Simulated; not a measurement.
**How Mo(100) screens a field**

Aim: image plane and induced charge of Mo(100).

Main program and level: unnamed code; plane-wave DFT, PBE, built-in PAW.

### 1. The starting structure

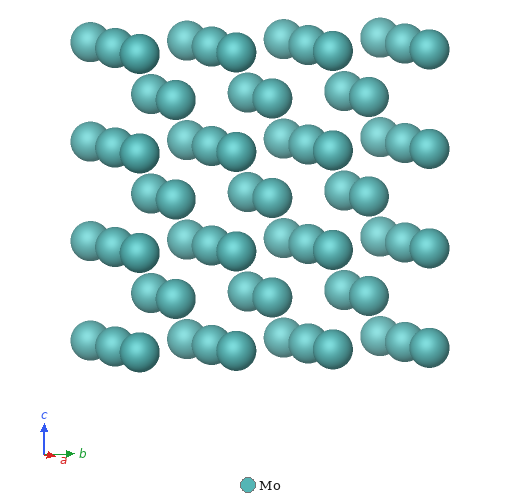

Start, viewed from the side, with the c axis up; molybdenum teal. 2×3×1 cells are drawn. Some periodic images of atoms are drawn too.

The cell holds 7 atoms: 7 Mo. Its edges and angles: a = 3.150 Å, b = 3.150 Å, c = 27.450 Å, α = 90.0°, β = 90.0°, γ = 90.0°. Vacuum lies along c.

### 2. Single point, field 0

A sawtooth potential applies the field, turning back in the middle of the vacuum. With the dipole correction the typed value is the field outside the slab. The induced dipole is small, so the SCF threshold is tight.

input.yaml reads:

```yaml
crystal:
  lattice:
    - [3.15, 0.0, 0.0]
    - [0.0, 3.15, 0.0]
    - [0.0, 0.0, 27.45]
  atoms:
    - { symbol: Mo, position: [0.0, 0.0, 0.3278688525] }
    - { symbol: Mo, position: [0.5, 0.5, 0.3852459016] }
    - { symbol: Mo, position: [0.0, 0.0, 0.4426229508] }
    - { symbol: Mo, position: [0.5, 0.5, 0.5] }
    - { symbol: Mo, position: [0.0, 0.0, 0.5573770492] }
    - { symbol: Mo, position: [0.5, 0.5, 0.6147540984] }
    - { symbol: Mo, position: [0.0, 0.0, 0.6721311475] }
kpoints:
  mp_grid: { grid: [16, 16, 1] }
hamiltonian:
  xc: pbe
scf:
  occupations: { method: fermi_dirac, width: 0.1 }
  convergence: { dr2_threshold: 1.0e-10 }
efield:
  axis: 3
  dipole_correction: true
  ramp_position: 0.97
  ramp_width: 0.06
  amplitude: 0
output:
  forces: true
  write_potential: true
  write_density: true
  volumetric_format: npy
```

Run with:

```sh
dft run input.yaml --threads 2 --pin off --max-ram 3072MiB --backend cpu --events-out ev --progress --plain --runs-dir out
```

Numbers of over 12 decimals in the logs are rounded to 6 here.

What it wrote:

```text
Engine: dft, x86_64-unknown-linux-gnu
Pseudopotentials: kind: paw
Pseudopotential: Mo, paw, valence charge 14, recommended cutoff 420 eV (normal), Mo.paw
Functional definition: PBE
  parameter kappa = 0.804
  parameter beta = 0.066725
  exchange = pbe_x(kappa = kappa, mu = beta*pi^2/3)
  correlation = pbe_c(beta = beta)
Crystal: 7 atoms, lattice volume = 272.373 Å³
Basis set: ecut = 420 eV, 5379 PW (Γ), exchange–correlation on 48×48×384 points (8 copies of the dense FFT grid, shifted against one another)
Bands: 59, of which v1, the nominal top of the filled ones, is band 49 counted from 1 (48 counted from 0)
Symmetry: 8 space group operations
k-points: 45 of 256
Non-local potential: Mo, projectors of the file, l = 0: 3, l = 1: 2, l = 2: 2, l = 3: 1
PAW form: soft (Blöchl's): semilocal exchange-correlation on the pseudo side does not see the compensation charge
PAW one-centre angular grid: Mo, 590 points (default); XC on 64 Gauss nodes
Initial density: superposition of atomic densities (neutral atoms: chi_scale 0, normalization atom), corrected by the library's trained network
Initial wavefunctions: pseudopotential atomic-orbital guess
Functional: x = pbe(κ = 0.804, μ = 0.219515), c = pbe(β = 0.066725)
SCF iter   1: F=—  HF=-34688.004682 eV  |F-HF|=—  |Δ(HF+E_count)|=         —  Δρ=8.06e-3  dr2=9.75e-1  ethr=1.77e-3  p=0.000 e·Å  D=2.77e-13 V/Å  ΔV_dip=-0.00 eV  dr2_dipole=9.83e-9  V_vac-E_F(+/−)=4.02/4.02 eV  ⟨swp⟩=8.3  Hψ=12415  notcnv=0
efield: sawtooth ramp at fractional position 0.9700 (set: `efield.ramp_position`, or a place that a band, a saddle search or an elastic batch's reference lends), width 0.0600; the density the first Hamiltonian is built on has a dipole p = 0.000 e·Å; the dipole correction subtracts the counter field D = 2.77e-13 V/Å, which shifts the + side's vacuum level by -0.00 eV against the − side's; the planar-averaged density in the ramp window peaks in size at 1.0e-5 e/Å³
preconditioner: auto → LDOS  [metal: Δε(μ)=0.019 eV  Ē_g=3.724 eV  σ=0.100 eV  W_gap=0.05  n_scr=64 (ndim 8)  ℏωp=14.6 eV  f_vac=0.527  D(μ)=7.01/eV (n_scr^D=46)  β→1.0]
SCF iter   2: F=—  HF=-34687.972396 eV  |F-HF|=—  |Δ(HF+E_count)|=   3.23e-2  Δρ=4.42e-3  dr2=9.87e-2  ethr=9.95e-4  p=0.000 e·Å  D=7.15e-6 V/Å  ΔV_dip=-0.00 eV  dr2_dipole=1.08e-8  V_vac-E_F(+/−)=3.95/3.95 eV  ⟨swp⟩=2.1  Hψ=3479  notcnv=0
SCF iter   3: F=—  HF=-34687.968152 eV  |F-HF|=—  |Δ(HF+E_count)|=   4.24e-3  Δρ=2.62e-3  dr2=4.11e-2  ethr=1.01e-4  p=0.000 e·Å  D=3.09e-6 V/Å  ΔV_dip=-0.00 eV  dr2_dipole=1.51e-10  V_vac-E_F(+/−)=3.95/3.95 eV  ⟨swp⟩=2.2  Hψ=3990  notcnv=0
SCF iter   4: F=—  HF=-34687.964464 eV  |F-HF|=—  |Δ(HF+E_count)|=   3.69e-3  Δρ=2.98e-4  dr2=5.42e-4  ethr=4.19e-5  p=0.000 e·Å  D=2.75e-6 V/Å  ΔV_dip=-0.00 eV  dr2_dipole=2.51e-11  V_vac-E_F(+/−)=3.95/3.95 eV  ⟨swp⟩=2.1  Hψ=3302  notcnv=0
SCF iter   5: F=—  HF=-34687.964572 eV  |F-HF|=—  |Δ(HF+E_count)|=   1.07e-4  Δρ=1.38e-4  dr2=9.93e-5  ethr=5.53e-7  p=0.000 e·Å  D=1.58e-6 V/Å  ΔV_dip=-0.00 eV  dr2_dipole=1.93e-12  V_vac-E_F(+/−)=3.95/3.95 eV  ⟨swp⟩=3.0  Hψ=4246  notcnv=0
SCF iter   6: F=—  HF=-34687.964646 eV  |F-HF|=—  |Δ(HF+E_count)|=   7.40e-5  Δρ=5.21e-5  dr2=1.41e-5  ethr=1.01e-7  p=0.000 e·Å  D=9.52e-7 V/Å  ΔV_dip=-0.00 eV  dr2_dipole=4.54e-12  V_vac-E_F(+/−)=3.95/3.95 eV  ⟨swp⟩=2.0  Hψ=3445  notcnv=0
SCF iter   7: F=—  HF=-34687.964649 eV  |F-HF|=—  |Δ(HF+E_count)|=   3.10e-6  Δρ=1.37e-5  dr2=1.03e-6  ethr=1.44e-8  p=0.000 e·Å  D=4.08e-7 V/Å  ΔV_dip=-0.00 eV  dr2_dipole=1.08e-12  V_vac-E_F(+/−)=3.95/3.95 eV  ⟨swp⟩=2.1  Hψ=3504  notcnv=0
SCF iter   8: F=—  HF=-34687.965016 eV  |F-HF|=—  |Δ(HF+E_count)|=   3.67e-4  Δρ=4.65e-6  dr2=2.54e-7  ethr=1.05e-9  p=0.000 e·Å  D=1.89e-7 V/Å  ΔV_dip=-0.00 eV  dr2_dipole=1.19e-12  V_vac-E_F(+/−)=3.95/3.95 eV  ⟨swp⟩=3.0  Hψ=5110  notcnv=0
SCF iter   9: F=—  HF=-34687.965016 eV  |F-HF|=—  |Δ(HF+E_count)|=   1.67e-7  Δρ=2.19e-6  dr2=3.06e-8  ethr=2.59e-10  p=0.000 e·Å  D=7.32e-8 V/Å  ΔV_dip=-0.00 eV  dr2_dipole=7.56e-15  V_vac-E_F(+/−)=3.95/3.95 eV  ⟨swp⟩=2.5  Hψ=4174  notcnv=0
SCF iter  10: F=—  HF=-34687.965016 eV  |F-HF|=—  |Δ(HF+E_count)|=   6.02e-9  Δρ=8.52e-7  dr2=7.15e-9  ethr=3.12e-11  p=0.000 e·Å  D=2.72e-8 V/Å  ΔV_dip=-0.00 eV  dr2_dipole=1.17e-14  V_vac-E_F(+/−)=3.95/3.95 eV  ⟨swp⟩=3.0  Hψ=5672  notcnv=0
SCF iter  11: F=—  HF=-34687.965016 eV  |F-HF|=—  |Δ(HF+E_count)|=   5.04e-9  Δρ=2.96e-7  dr2=3.37e-10  ethr=7.30e-12  p=0.000 e·Å  D=3.91e-9 V/Å  ΔV_dip=-0.00 eV  dr2_dipole=7.83e-14  V_vac-E_F(+/−)=3.95/3.95 eV  ⟨swp⟩=3.0  Hψ=4951  notcnv=0
SCF iter  12: F=-34687.965016 eV  HF=-34687.965016 eV  |F-HF|=3.20e-10  |Δ(HF+E_count)|=  6.48e-10  Δρ=1.36e-7  dr2=9.58e-11  ethr=1.00e-12  p=-0.000 e·Å  D=-6.26e-10 V/Å  ΔV_dip=0.00 eV  dr2_dipole=1.09e-15  V_vac-E_F(+/−)=3.95/3.95 eV  ⟨swp⟩=10.1  Hψ=16232  notcnv=0
SCF 1 converged in 12 iterations: F = -34687.965016 eV  dr2 = 9.58e-11
  greatest PAW one-centre occupation: 0.998 electrons in one spin orbital (limit 2), on the Mo atom at site 0 (counted from 0), in its partial waves of l = 0
WARN: The output density's exchange-correlation potential varies sharply where the density is thin. Do not read a vacuum level from v_tot or v_xc, or from such a field of the output density. On a cell that repeats whose density bears no net charge and no dipole along the vacuum's axis use v_es (v_loc + v_h of the components); under efield.dipole_correction with no amplitude use v_es + v_field, which holds any externa [...]
SCF converged after 12 iterations
Free energy (F): -34687.965016 eV
Harris-Foulkes:  -34687.965016 eV  (|F-HF|=3.20e-10)
Internal energy: -34687.728311 eV  (E = F + TS)
E sigma→0 (E₀):  -34687.846663 eV
Entropy (-TS):   -0.236706 eV (-33.815 meV/atom)
Fermi energy:    6.153926 eV
Dipole field:    D = 0.000000 V/Å  (p = 0.000000 e·Å, saw-weighted, corrected)
Work function:   Φ+ = 3.9547 eV   Φ− = 3.9547 eV
Levels:          The Fermi level and band energies are counted from a zero that moves with the ramp; work functions are not
--- Per-component energies (eV) ---
  E_band       = -1825.649567
  E_kinetic    = 3076.547511
  E_local      = -149662.903697  (includes V_loc(G=0)·N_el)
  E_nonlocal   = 1002.863274
  E_hartree    = 73180.140036
  E_xc         = -1277.914658
  E_vxc        = -1594.176641  (∫ρ·V_xc dr)
  E_paw        = -22409.287253  (= ΣΔE_a)
  E_vpaw       = -1008.261850  (= ΣTr[D̂ρ^β])
  E_aug_tail   = 0.000298  (compensation charges beyond the density's cutoff)
  E_efield     = 0.000000  (sawtooth field / dipole correction)
  E_vefield    = 0.000000  (∫n·V_field dr)
  E_ewald      = 61402.826179
  E_smearing   = -0.236706  (= −TS)
  E_closure    = 0.000000  (closes the sum)
  Σ components = -34687.965016   (vs F -34687.965016, Δ=0.00e0)
--- Forces (eV/Å), atoms counted from 1 ---
  atom   1  Mo     0.00000000     0.00000000     1.35986274
  atom   2  Mo     0.00000000     0.00000000    -1.29894537
  atom   3  Mo    -0.00000000     0.00000000    -0.20777862
  atom   4  Mo    -0.00000000     0.00000000    -0.00000016
  atom   5  Mo    -0.00000000     0.00000000     0.20777910
  atom   6  Mo    -0.00000000     0.00000000     1.29894519
  atom   7  Mo     0.00000000     0.00000000    -1.35986335
  max |Σ_I F_I| component: 4.67e-7 eV/Å
--- Band table (eV; the first three rows and the last of 45) ---
  k-point 0: bands = [... 45 lower, 5.3979, 5.3979, 5.5900, 6.0239, 6.0239, 6.0937, 6.0990, 6.4427, ... 6 higher]
  k-point 1: bands = [... 45 lower, 5.4549, 5.4763, 5.8154, 5.8303, 5.8451, 6.0899, 6.3728, 6.5805, ... 6 higher]
  k-point 2: bands = [... 45 lower, 5.5025, 5.5453, 5.7260, 5.8776, 6.0009, 6.1687, 6.5883, 6.7058, ... 6 higher]
  k-point 44: bands = [... 45 lower, 6.3382, 6.3382, 7.7072, 7.7135, 8.0510, 8.0685, 8.3504, 8.3504, ... 6 higher]
```

Wall time 27 s (2 threads of Intel Xeon 6975P-C (Granite Rapids), shared host); peak memory 0.84 GiB.

Numbers from this step:

```
energy at zero smearing   : -34687.8467 eV
work function, upper face : 3.955 eV
dipole along the normal   : 5.65e-8 e·Å
```

Running mean over 1.575 Å of the planar mean; the ramp of the sawtooth is left out. Electron's electrostatic potential energy less the Fermi level against z:

```tsv
z (Å)	electron's electrostatic potential energy less the Fermi level (eV)
4	3.95
6	3.87
8	-2.51
10	-12.5
12	-12.8
14	-12.7
16	-12.8
18	-12.3
20	1.96
22	3.93
24	3.95
```

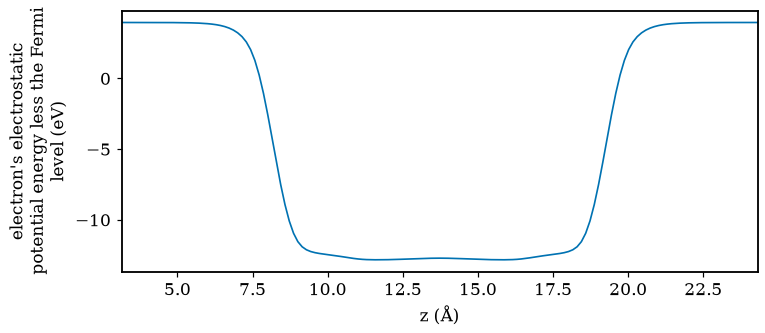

Electron's electrostatic potential energy less the Fermi level, plotted against z.

Force by atom:

```tsv
atom	x (eV/Å)	y (eV/Å)	z (eV/Å)	size
Mo1	0.00	0.00	1.36	1.36
Mo2	0.00	0.00	-1.30	1.30
Mo3	0.00	0.00	-0.21	0.21
Mo4	0.00	0.00	0.00	0.00
Mo5	0.00	0.00	0.21	0.21
Mo6	0.00	0.00	1.30	1.30
Mo7	0.00	0.00	-1.36	1.36
```

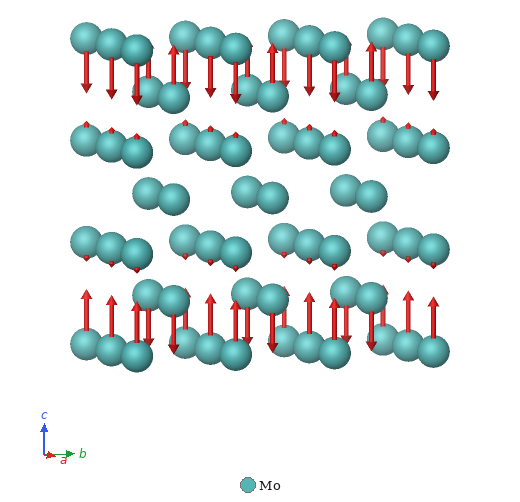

Force as arrows, the longest 1.36 eV/Å. 2×3×1 cells are drawn. Some periodic images of atoms are drawn too.

The work function of the upper face is 3.95 eV.

### 3. Single point, field 0.05 V/Å

input.yaml: that of step 2 with these lines changed.

```diff
@@ -25,3 +25,3 @@
   ramp_width: 0.06
-  amplitude: 0
+  amplitude: 0.05
 output:
```

What it wrote:

```text
[...]
Crystal: 7 atoms, lattice volume = 272.373 Å³
Basis set: ecut = 420 eV, 5379 PW (Γ), exchange–correlation on 48×48×384 points (8 copies of the dense FFT grid, shifted against one another)
Bands: 59, of which v1, the nominal top of the filled ones, is band 49 counted from 1 (48 counted from 0)
Symmetry: 8 space group operations
k-points: 45 of 256
[...]
k-point 0: bands = [... 45 lower, 5.3977, 5.3977, 5.5897, 6.0236, 6.0236, 6.0845, 6.1076, 6.4424, ... 6 higher]
  k-point 1: bands = [... 45 lower, 5.4546, 5.4760, 5.8151, 5.8300, 5.8447, 6.0896, 6.3727, 6.5802, ... 6 higher]
  k-point 2: bands = [... 45 lower, 5.5022, 5.5451, 5.7257, 5.8773, 6.0005, 6.1685, 6.5880, 6.7054, ... 6 higher]
  k-point 44: bands = [... 45 lower, 6.3379, 6.3379, 7.7069, 7.7133, 8.0507, 8.0683, 8.3501, 8.3501, ... 6 higher]
[key lines of the parts left out:]
SCF converged after 14 iterations
Free energy (F): -34687.965964 eV
Fermi energy:    6.153646 eV
Dipole field:    D = 0.025182 V/Å  (p = 0.037904 e·Å, saw-weighted, corrected)
```

Wall time 30 s (2 threads); peak memory 0.82 GiB; 58 s of CPU time.

The dipole is 0.0379 e·Å.

### 4. Atoms held, field -0.05 V/Å

input.yaml: that of step 3 with these lines changed.

```diff
@@ -25,3 +25,3 @@
   ramp_width: 0.06
-  amplitude: 0.05
+  amplitude: -0.05
 output:
```

What it wrote:

```text
[...]
Crystal: 7 atoms, lattice volume = 272.373 Å³
Basis set: ecut = 420 eV, 5379 PW (Γ), exchange–correlation on 48×48×384 points (8 copies of the dense FFT grid, shifted against one another)
Bands: 59, of which v1, the nominal top of the filled ones, is band 49 counted from 1 (48 counted from 0)
Symmetry: 8 space group operations
k-points: 45 of 256
[...]
k-point 0: bands = [... 45 lower, 5.3977, 5.3977, 5.5897, 6.0236, 6.0236, 6.0845, 6.1076, 6.4424, ... 6 higher]
  k-point 1: bands = [... 45 lower, 5.4546, 5.4760, 5.8151, 5.8300, 5.8447, 6.0896, 6.3727, 6.5802, ... 6 higher]
  k-point 2: bands = [... 45 lower, 5.5022, 5.5451, 5.7257, 5.8773, 6.0005, 6.1685, 6.5880, 6.7054, ... 6 higher]
  k-point 44: bands = [... 45 lower, 6.3379, 6.3379, 7.7069, 7.7133, 8.0507, 8.0683, 8.3501, 8.3501, ... 6 higher]
[key lines of the parts left out:]
SCF converged after 14 iterations
Free energy (F): -34687.965964 eV
Fermi energy:    6.153646 eV
Dipole field:    D = -0.025182 V/Å  (p = -0.037905 e·Å, saw-weighted, corrected)
```

It took 29 s on 2 threads; peak memory 0.83 GiB.

The dipole is -0.0379 e·Å.

### 5. Atoms held, field 0.1 V/Å

input.yaml: that of step 4 with these lines changed.

```diff
@@ -25,3 +25,3 @@
   ramp_width: 0.06
-  amplitude: -0.05
+  amplitude: 0.1
 output:
```

What it wrote:

```text
[...]
Crystal: 7 atoms, lattice volume = 272.373 Å³
Basis set: ecut = 420 eV, 5379 PW (Γ), exchange–correlation on 48×48×384 points (8 copies of the dense FFT grid, shifted against one another)
Bands: 59, of which v1, the nominal top of the filled ones, is band 49 counted from 1 (48 counted from 0)
Symmetry: 8 space group operations
k-points: 45 of 256
[...]
k-point 0: bands = [... 45 lower, 5.3968, 5.3968, 5.5889, 6.0228, 6.0228, 6.0726, 6.1178, 6.4416, ... 6 higher]
  k-point 1: bands = [... 45 lower, 5.4538, 5.4752, 5.8143, 5.8292, 5.8433, 6.0886, 6.3725, 6.5794, ... 6 higher]
  k-point 2: bands = [... 45 lower, 5.5012, 5.5443, 5.7249, 5.8765, 5.9994, 6.1678, 6.5872, 6.7040, ... 6 higher]
  k-point 44: bands = [... 45 lower, 6.3371, 6.3371, 7.7061, 7.7125, 8.0499, 8.0675, 8.3494, 8.3494, ... 6 higher]
[key lines of the parts left out:]
SCF converged after 14 iterations
Free energy (F): -34687.968807 eV
Fermi energy:    6.152824 eV
Dipole field:    D = 0.050367 V/Å  (p = 0.075813 e·Å, saw-weighted, corrected)
```

Elapsed: 30 s, on 2 threads; peak memory 0.84 GiB.

The dipole is 0.0758 e·Å.

### 6. Single point, field -0.1 V/Å

input.yaml: that of step 5 with these lines changed.

```diff
@@ -25,3 +25,3 @@
   ramp_width: 0.06
-  amplitude: 0.1
+  amplitude: -0.1
 output:
```

What it wrote:

```text
[...]
Crystal: 7 atoms, lattice volume = 272.373 Å³
Basis set: ecut = 420 eV, 5379 PW (Γ), exchange–correlation on 48×48×384 points (8 copies of the dense FFT grid, shifted against one another)
Bands: 59, of which v1, the nominal top of the filled ones, is band 49 counted from 1 (48 counted from 0)
Symmetry: 8 space group operations
k-points: 45 of 256
[...]
k-point 0: bands = [... 45 lower, 5.3968, 5.3968, 5.5889, 6.0228, 6.0228, 6.0726, 6.1178, 6.4416, ... 6 higher]
  k-point 1: bands = [... 45 lower, 5.4538, 5.4752, 5.8143, 5.8292, 5.8433, 6.0886, 6.3725, 6.5794, ... 6 higher]
  k-point 2: bands = [... 45 lower, 5.5012, 5.5443, 5.7249, 5.8765, 5.9994, 6.1678, 6.5872, 6.7040, ... 6 higher]
  k-point 44: bands = [... 45 lower, 6.3371, 6.3371, 7.7061, 7.7125, 8.0499, 8.0675, 8.3494, 8.3494, ... 6 higher]
[key lines of the parts left out:]
SCF converged after 14 iterations
Free energy (F): -34687.968807 eV
Fermi energy:    6.152824 eV
Dipole field:    D = -0.050367 V/Å  (p = -0.075813 e·Å, saw-weighted, corrected)
```

Elapsed: 30 s, on 2 threads; peak memory 0.84 GiB.

The dipole is -0.0758 e·Å.

### 7. Atoms held, field 0.2 V/Å

input.yaml: that of step 6 with these lines changed.

```diff
@@ -25,3 +25,3 @@
   ramp_width: 0.06
-  amplitude: -0.1
+  amplitude: 0.2
 output:
```

What it wrote:

```text
[...]
Crystal: 7 atoms, lattice volume = 272.373 Å³
Basis set: ecut = 420 eV, 5379 PW (Γ), exchange–correlation on 48×48×384 points (8 copies of the dense FFT grid, shifted against one another)
Bands: 59, of which v1, the nominal top of the filled ones, is band 49 counted from 1 (48 counted from 0)
Symmetry: 8 space group operations
k-points: 45 of 256
[...]
k-point 0: bands = [... 45 lower, 5.3935, 5.3935, 5.5856, 6.0195, 6.0195, 6.0469, 6.1369, 6.4383, ... 6 higher]
  k-point 1: bands = [... 45 lower, 5.4504, 5.4719, 5.8110, 5.8259, 5.8380, 6.0847, 6.3717, 6.5762, ... 6 higher]
  k-point 2: bands = [... 45 lower, 5.4973, 5.5413, 5.7216, 5.8732, 5.9950, 6.1651, 6.5838, 6.6988, ... 6 higher]
  k-point 44: bands = [... 45 lower, 6.3338, 6.3338, 7.7027, 7.7095, 8.0466, 8.0642, 8.3462, 8.3462, ... 6 higher]
[key lines of the parts left out:]
SCF converged after 14 iterations
Free energy (F): -34687.980180 eV
Fermi energy:    6.149511 eV
Dipole field:    D = 0.100758 V/Å  (p = 0.151664 e·Å, saw-weighted, corrected)
```

Wall time 29 s (2 threads); peak memory 0.83 GiB.

The dipole is 0.152 e·Å.

### 8. Single point, field -0.2 V/Å

input.yaml: that of step 7 with these lines changed.

```diff
@@ -25,3 +25,3 @@
   ramp_width: 0.06
-  amplitude: 0.2
+  amplitude: -0.2
 output:
```

What it wrote:

```text
[...]
Crystal: 7 atoms, lattice volume = 272.373 Å³
Basis set: ecut = 420 eV, 5379 PW (Γ), exchange–correlation on 48×48×384 points (8 copies of the dense FFT grid, shifted against one another)
Bands: 59, of which v1, the nominal top of the filled ones, is band 49 counted from 1 (48 counted from 0)
Symmetry: 8 space group operations
k-points: 45 of 256
[...]
k-point 0: bands = [... 45 lower, 5.3935, 5.3935, 5.5856, 6.0195, 6.0195, 6.0469, 6.1369, 6.4383, ... 6 higher]
  k-point 1: bands = [... 45 lower, 5.4504, 5.4719, 5.8110, 5.8259, 5.8380, 6.0847, 6.3717, 6.5762, ... 6 higher]
  k-point 2: bands = [... 45 lower, 5.4973, 5.5413, 5.7216, 5.8732, 5.9950, 6.1651, 6.5838, 6.6988, ... 6 higher]
  k-point 44: bands = [... 45 lower, 6.3338, 6.3338, 7.7027, 7.7095, 8.0466, 8.0642, 8.3462, 8.3462, ... 6 higher]
[key lines of the parts left out:]
SCF converged after 14 iterations
Free energy (F): -34687.980180 eV
Fermi energy:    6.149511 eV
Dipole field:    D = -0.100758 V/Å  (p = -0.151664 e·Å, saw-weighted, corrected)
```

It took 30 s on 2 threads; peak memory 0.81 GiB.

The dipole is -0.152 e·Å.

[end of part 1 of 2]

[Logs are printed without paths, hosts, clocks, repeated set-up lines and the standing remarks that a program may print on its own settings, such as how far it seeks lower states.]

[Hosts, paths, dates, database ids (printed as entryN), source tags and the programs' standing remarks are cut or masked in the printed files.]

[Maps of the electrostatic potential energy from the program leave out the sawtooth potential of an applied field or a dipole correction, so their vacuum need not be flat; planar profiles and work functions include it.]
